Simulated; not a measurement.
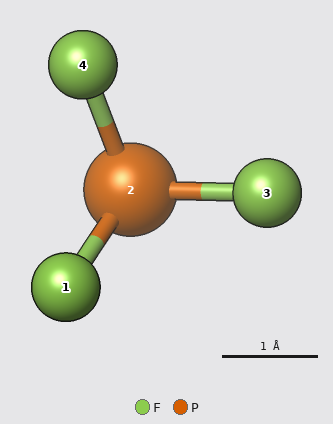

The starting structure (ball-and-stick view, seen on its broad side; atoms are numbered from 1 in the order of the input). Bond lengths as drawn: F–P 1.57 Å.

Geometry relaxation, with input and output: PF3

- system: PF3
- method: HF/def2-SVP, RHF

The geometry comes from this level: PBE0-D4/def2-TZVP. Figures and captions count atoms from 1; the log counts them from 0 in places.

Input file
```yaml
crystal:
  periodic: [false, false, false]
  atoms:
    - {symbol: F, position_ang: [0.834400, -0.663200, 0.874500]}
    - {symbol: P, position_ang: [-0.297500, 0.314600, 0.392300]}
    - {symbol: F, position_ang: [-1.061900, -0.696500, -0.536900]}
    - {symbol: F, position_ang: [0.525000, 1.045200, -0.730000]}
basis:
  gaussian:
    orbitals: def2-SVP
relax:
  f_tol: 0.002
hamiltonian:
  xc: hf
scf:
  lower_state_search: off
magnetization:
  spin_polarized: false
```

Run on 1 thread of Intel Xeon (Sapphire Rapids), 16 GiB of memory available, shared host.

Command:
```bash
dft run molecule.yaml --threads 1 --pin off --max-ram 3480MiB --events-out events.jsonl --progress --plain --runs-dir runs
```

What the program printed
```
The last accepted step is kept in runs//last_step.txt (removed where the run ends without a failure and the disk answers)
Functional definition: HF
  name "HF"
  exchange = exact_x
  correlation = 0
these checks for a lower state are left out or cut short: stability, starts, cluster_reference, orbital_swaps, neighbouring_geometries, increment
596 factors; integrals over basis functions are off by at most 2.3e-4 eV
mean field evaluation 1: about -17379.7664 eV, gradient 3.7e1 eV
mean field evaluation 2: about -17379.8025 eV, gradient 3.7e1 eV
mean field evaluation 4: about -17382.1838 eV, gradient 2.2e0 eV
mean field evaluation 8: about -17382.2057 eV, gradient 1.3e-4 eV
mean field -17382.20573373 eV, -638.7842786325 hartree, gradient 6.4e-6 eV, S^2 0.000000; 0 other end points of the search recorded, 0 dependent functions left out
the calculation of the forces begins
reference -17382.20573373 eV, -638.7842786325 hartree; 21, 21 occupied and 39, 39 virtual orbitals, 596 factors
relax step   1: F+E_penalty+E_count = -17382.20573373 eV  Δ(F+E_penalty+E_count) = +0.000e0 eV  max|allowed force component| = 1.711e-1 eV/Å  Δτ_max = 0.0000 Å  (18 SCF iters, accepted)
these checks for a lower state are left out or cut short: stability, starts, cluster_reference, orbital_swaps, neighbouring_geometries, increment
596 factors; integrals over basis functions are off by at most 2.3e-4 eV
mean field evaluation 16: about -17382.2069 eV, gradient 4.9e-3 eV
mean field -17382.20691548 eV, -638.7843220610 hartree, gradient 1.3e-6 eV, S^2 0.000000; 0 other end points of the search recorded, 0 dependent functions left out
the calculation of the forces begins
reference -17382.20691548 eV, -638.7843220610 hartree; 21, 21 occupied and 39, 39 virtual orbitals, 596 factors
relax step   2: F+E_penalty+E_count = -17382.20691548 eV  Δ(F+E_penalty+E_count) = -1.182e-3 eV  max|allowed force component| = 6.446e-2 eV/Å  Δτ_max = 0.0043 Å  (26 SCF iters, accepted)
these checks for a lower state are left out or cut short: stability, starts, cluster_reference, orbital_swaps, neighbouring_geometries, increment
596 factors; integrals over basis functions are off by at most 2.3e-4 eV
mean field -17382.20705793 eV, -638.7843272958 hartree, gradient 1.3e-6 eV, S^2 0.000000; 0 other end points of the search recorded, 0 dependent functions left out
the calculation of the forces begins
reference -17382.20705793 eV, -638.7843272958 hartree; 21, 21 occupied and 39, 39 virtual orbitals, 596 factors
relax step   3: F+E_penalty+E_count = -17382.20705793 eV  Δ(F+E_penalty+E_count) = -1.424e-4 eV  max|allowed force component| = 3.466e-3 eV/Å  Δτ_max = 0.0022 Å  (26 SCF iters, accepted)
these checks for a lower state are left out or cut short: stability, starts, cluster_reference, orbital_swaps, neighbouring_geometries, increment
596 factors; integrals over basis functions are off by at most 2.3e-4 eV
mean field evaluation 32: about -17382.2071 eV, gradient 2.1e-6 eV
mean field -17382.20705851 eV, -638.7843273169 hartree, gradient 2.7e-6 eV, S^2 0.000000; 0 other end points of the search recorded, 0 dependent functions left out
the calculation of the forces begins
reference -17382.20705851 eV, -638.7843273169 hartree; 21, 21 occupied and 39, 39 virtual orbitals, 596 factors
relax step   4: F+E_penalty+E_count = -17382.20705851 eV  Δ(F+E_penalty+E_count) = -5.742e-7 eV  max|allowed force component| = 1.392e-4 eV/Å  Δτ_max = 0.0001 Å  (11 SCF iters, accepted)
```

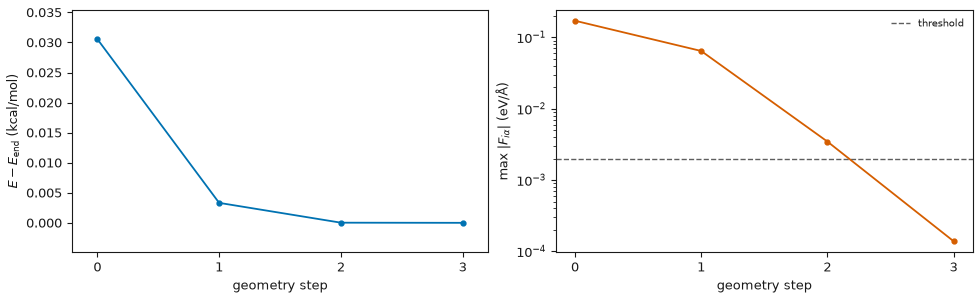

Progress of the relaxation, step by step (the first geometry is step 0 here and step 1 in the log). After 3 geometry steps the energy has fallen by 0.03 kcal/mol. Largest force component: 0.17 eV/Å at the start, 0.00014 eV/Å at the end. The largest move after the best rigid fit is that of P2, 0.006 Å. By element the largest moves are P 0.006 Å, F 0.005 Å. (Atoms are counted from 1 in the order of the input.)

```
Total energy: -17382.20705851 eV, -638.7843273169 hartree
Atom 0 at     0.833293    -0.662709     0.870063 Å, force     0.000139    -0.000117     0.000097 eV/Å
Atom 1 at    -0.300795     0.318063     0.396613 Å, force    -0.000103     0.000111     0.000123 eV/Å
Atom 2 at    -1.057313    -0.695873    -0.537109 Å, force    -0.000134    -0.000125    -0.000096 eV/Å
Atom 3 at     0.524815     1.040620    -0.729666 Å, force     0.000098     0.000131    -0.000123 eV/Å
Dipole moment:    -0.172355     0.182236     0.227274 e Å
Checks for a lower state left out: stability, starts, cluster_reference, orbital_swaps, neighbouring_geometries, increment
```

Trajectory as extended XYZ (Å, eV, eV/Å), 4 frames, from step=1 to step=4
```
4
Properties=species:S:1:pos:R:3:forces:R:3 step=1 energy=-17382.20573
F     0.8344   -0.6632    0.8745    0.0244  -0.0318  -0.0839
P    -0.2975    0.3146    0.3923   -0.1322   0.1372   0.1711
F    -1.0619   -0.6965   -0.5369    0.0755  -0.0291  -0.0454
F     0.5250    1.0452   -0.7300    0.0323  -0.0764  -0.0418
4
Properties=species:S:1:pos:R:3:forces:R:3 step=2 energy=-17382.20691
F     0.8335   -0.6628    0.8714    0.0156  -0.0169  -0.0232
P    -0.2997    0.3169    0.3952   -0.0504   0.0517   0.0645
F    -1.0586   -0.6960   -0.5370    0.0190  -0.0157  -0.0203
F     0.5248    1.0419   -0.7297    0.0159  -0.0191  -0.0209
4
Properties=species:S:1:pos:R:3:forces:R:3 step=3 energy=-17382.20706
F     0.8333   -0.6628    0.8701   -0.0029   0.0025  -0.0016
P    -0.3008    0.3181    0.3966    0.0026  -0.0027  -0.0035
F    -1.0574   -0.6959   -0.5371    0.0023   0.0025   0.0023
F     0.5248    1.0407   -0.7297   -0.0020  -0.0022   0.0028
4
Properties=species:S:1:pos:R:3:forces:R:3 step=4 energy=-17382.20706
F     0.8333   -0.6627    0.8701    0.0001  -0.0001   0.0001
P    -0.3008    0.3181    0.3966   -0.0001   0.0001   0.0001
F    -1.0573   -0.6959   -0.5371   -0.0001  -0.0001  -0.0001
F     0.5248    1.0406   -0.7297    0.0001   0.0001  -0.0001
```

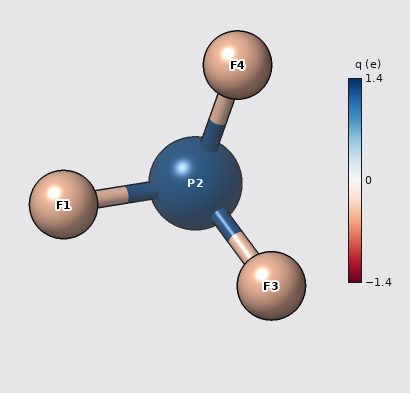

Mulliken charges, as the colour of each atom (ball-and-stick view, seen on its broad side; atoms are numbered from 1 in the order of the input). By element: F −0.43 and P +1.30 e.

Summary

```csv
quantity,value
outcome,converged
total energy,−638.784327 hartree
basis functions,60
largest force,0.000 eV/Å
dipole moment,1.63 D
wall time,1.5 s
peak memory,0.11 GiB
```
